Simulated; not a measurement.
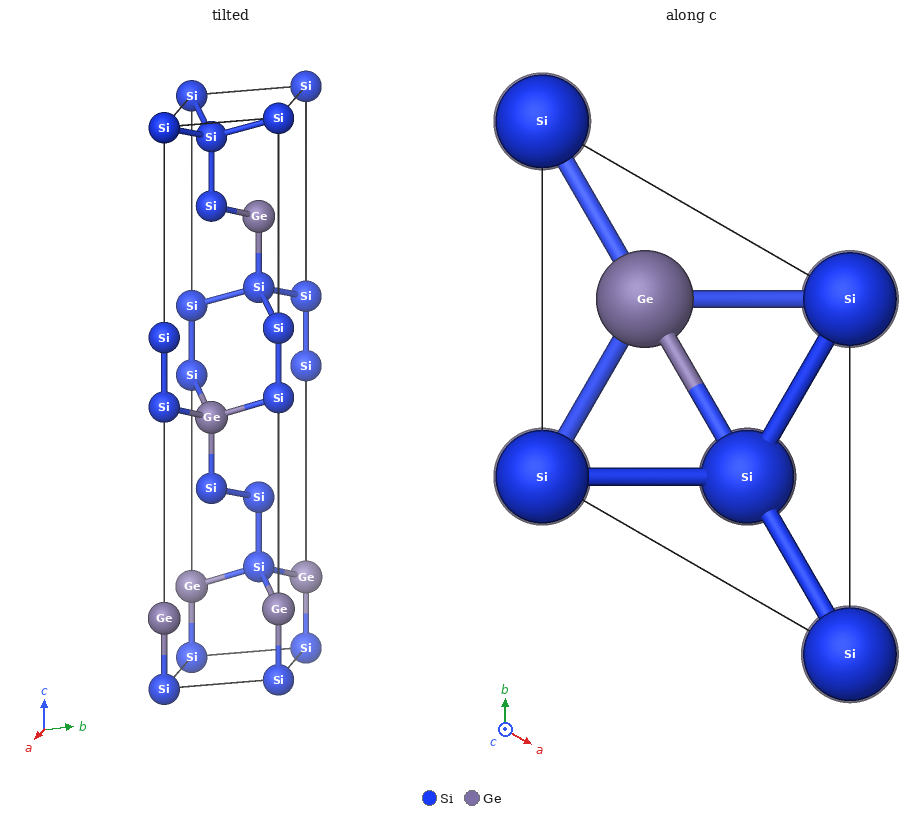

Ball-and-stick drawing of the structure, looking slightly off an axis and along the c axis. Lines trace the edges of the conventional unit cell.

Si3Ge, space group R3m (No. 160), a = 3.856 Å, b = 3.856 Å, c = 18.878 Å, α = 90.00°, β = 90.00°, γ = 120.00°. It derives from a structure type filled with these elements by a generator (whether the compound takes this form wasn't checked). The cell was then strained or its atoms displaced on purpose. The program was used for an electronic-structure calculation on it.

This one geometry was computed with an electronic-structure code (DFT, plane waves, PAW) at three levels of theory: r2SCAN, PBE and HSE06. It was relaxed with r2SCAN and then strained.

Q: Which level gives the highest pressure at this volume, and what does that say about its equilibrium volume?

A: Highest: PBE (4.0 GPa), which points to the largest equilibrium volume. Lowest, with the smallest volume: r2SCAN (2.2 GPa) and HSE06 (2.3 GPa). Levels within 0.5 GPa of each other can't be told apart.

Q: How does the band gap change with the level of theory?

A: PBE: a gap of 0.53 eV, indirect; r2SCAN: a gap of 0.73 eV, indirect; HSE06: a gap of 1.08 eV, indirect.

Q: Collect the results in a table.

A:
| level | cutoff (eV) | k-mesh of the run's cell | gap (eV) | pressure (GPa) |
| --- | --- | --- | --- | --- |
| r2SCAN | 500 | 8×8×8 | 0.73 | 2.2 |
| PBE | 420 | 8×8×8 | 0.53 | 4.0 |
| HSE06 | 420 | 6×6×6 | 1.08 | 2.3 |

Gaps are taken on the k-mesh, the band path or extra points of each run.

Wall time of the runs with 4 atoms in the input: PBE single point, 4 s; r2SCAN single point, 8.1 s; HSE06 single point, 2.5 min. They ran on 4 threads (processor not recorded). The times give a sense of scale, and aren't a controlled comparison. The program was a development build.
